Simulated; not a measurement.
# C4H9AlClN (SMILES [Cl][AlH][N]1CCCC1): what the fields show

Input

```
crystal:
  periodic: [false, false, false]
  atoms:
    - {symbol: C, position_ang: [0.836461, -0.048229, 0.458749]}
    - {symbol: C, position_ang: [0.521577, -1.399365, 1.122718]}
    - {symbol: C, position_ang: [0.967022, -2.449518, 0.082169]}
    - {symbol: C, position_ang: [1.503488, -1.613934, -1.092445]}
    - {symbol: Al, position_ang: [0.032755, 0.568605, -2.259225]}
    - {symbol: Cl, position_ang: [-0.971983, 2.339582, -1.708411]}
    - {symbol: N, position_ang: [0.832653, -0.333492, -0.964231]}
    - {symbol: H, position_ang: [0.048974, 0.067885, -3.751119]}
    - {symbol: H, position_ang: [0.119557, 0.746467, 0.713386]}
    - {symbol: H, position_ang: [1.838986, 0.301627, 0.778017]}
    - {symbol: H, position_ang: [1.038969, -1.509526, 2.087164]}
    - {symbol: H, position_ang: [-0.557014, -1.484376, 1.321827]}
    - {symbol: H, position_ang: [1.729293, -3.140289, 0.471788]}
    - {symbol: H, position_ang: [0.111524, -3.060111, -0.242906]}
    - {symbol: H, position_ang: [1.322167, -2.075765, -2.075884]}
    - {symbol: H, position_ang: [2.600562, -1.488146, -0.990808]}
basis:
  gaussian:
    orbitals: def2-SVPD
hamiltonian:
  xc: {name: PBE0}
output:
  forces: true
  orbitals: {seedname: orbitals}
```

Command:

```sh
dft run input.yaml --threads 2 --pin off --max-ram 5220MiB --events-out events.jsonl --progress --plain --runs-dir runs
```

Geometry: PBE0-D3(BJ)/def2-SVP.

These are results of isolated molecule in a Gaussian basis; Kohn-Sham density functional theory, functional PBE0, not measurements.

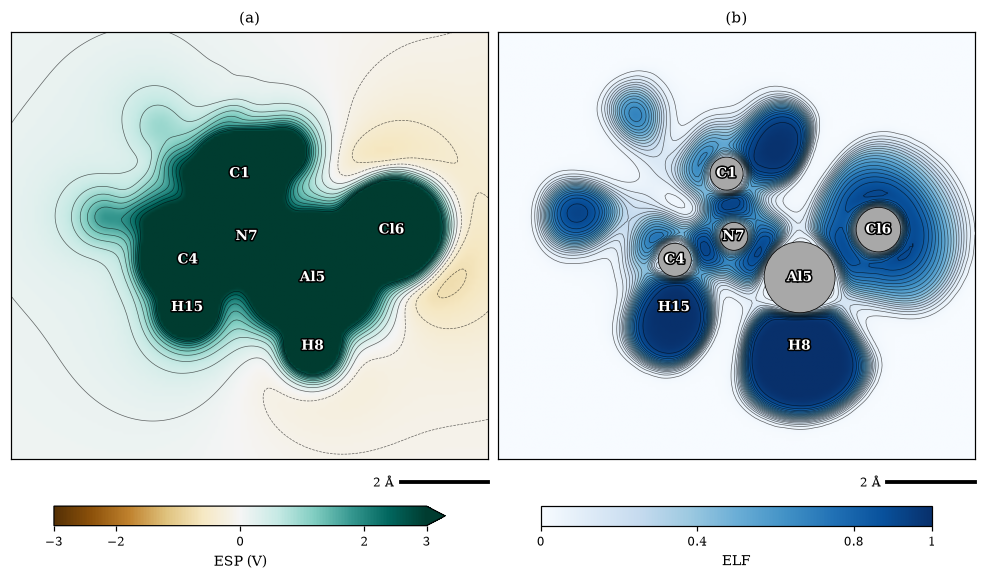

Figure 1. (a) molecular electrostatic potential; (b) electron localisation function on the plane of atoms C4, N7 and Al5. Grey discs cover the atomic cores in the ELF map.

What does the map show?

Answer. Atoms in the plane: C, Al, Cl, N and H. C–N (1.45 Å): the ELF peaks at about 0.95 between the atoms, as expected for a covalent bond. Al–N (1.77 Å): the ELF peaks at about 0.90 in the valence shell of N, 0.7 Å from its nucleus, and is about 0.65 at the midpoint. Al–Cl (2.11 Å): the ELF peaks at about 0.90 in the valence shell of Cl, 0.9 Å from its nucleus, and is about 0.80 at the midpoint. C–H (1.10 Å): the ELF climbs to about 1 towards the hydrogen, as it does in any bond to H (an ordinary covalent bond to hydrogen). Al–H (1.57 Å): the ELF climbs to about 1 towards the hydrogen. The ELF also peaks beside Cl6, away from the bonds: lone-pair regions. In this plane, outside the dense part of the molecule, the potential is most negative (−0.8 V) near Cl6.

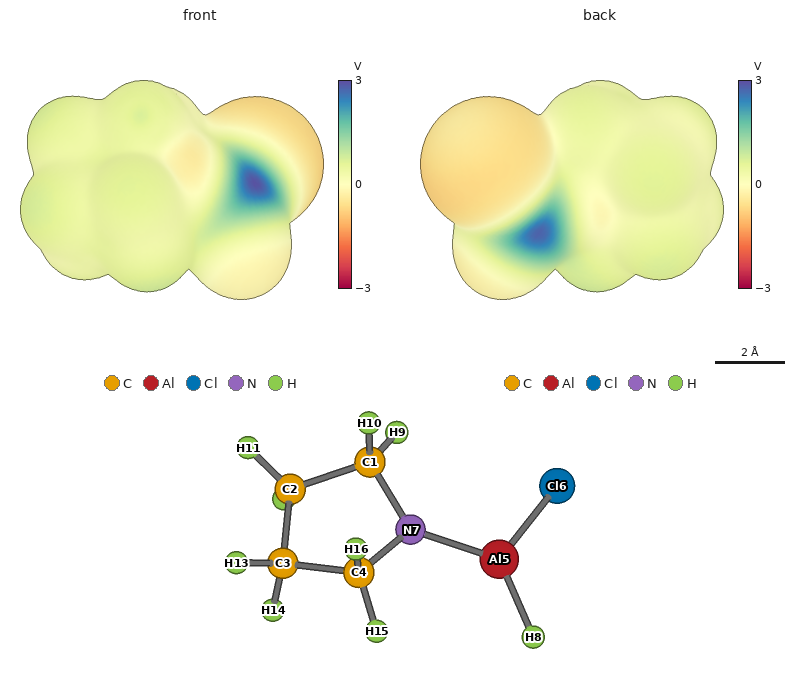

Figure 2. The molecular electrostatic potential painted on the density surface at 0.002 e/bohr³, seen from the front and from behind; the colour scale runs from red (negative) to blue (positive). The bare structure is drawn below in the same view.

Where is the surface potential most negative and most positive?

Answer. The most negative region (about −0.7 V, or −16 kcal/mol for a unit charge) lies over Cl6, the most positive (about +2.7 V, or +62 kcal/mol for a unit charge) over Al5.

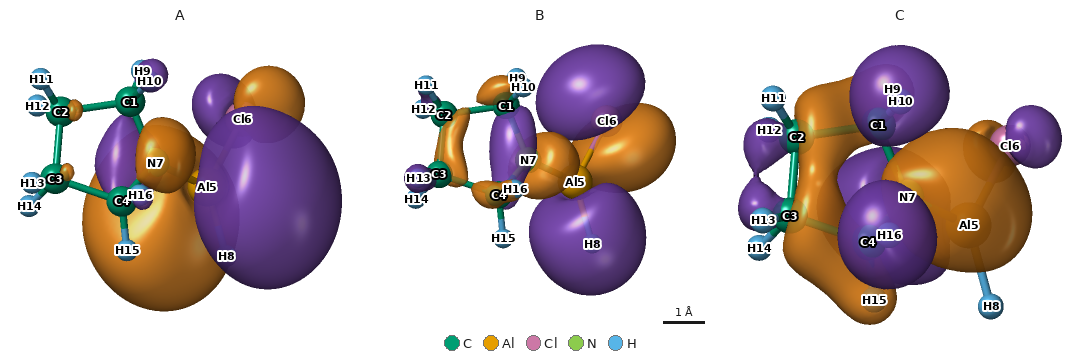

Figure 3. Three frontier orbitals at ±0.06 Å⁻³ᐟ² (orange and purple are the two phases), in no order.

Order the three orbitals by energy and name them.

Answer. B is the HOMO−1 (−8.84 eV). By Hirshfeld shares it lies mainly on Cl6 (about 55 %), H8 (about 20 %), Al5 (about 15 %) and N7 (about 5 %). C is the HOMO (−6.70 eV). It lies mainly on N7 (about 50 %), Al5 (about 15 %), C4 (about 5 %) and C1 (about 5 %). A is the LUMO (−0.63 eV). By Hirshfeld shares it lies mainly on Al5 (about 70 %), Cl6 (about 10 %), N7 (about 10 %) and H8 (about 10 %).

What is the HOMO–LUMO gap?

Answer. 6.07 eV between the orbital energies.

The run behind this (16 atoms in its input) took 7.5 s of wall time on 2 threads of Intel Xeon 6975P-C (Granite Rapids). The host was shared, so the time is rough. The program was a development build.
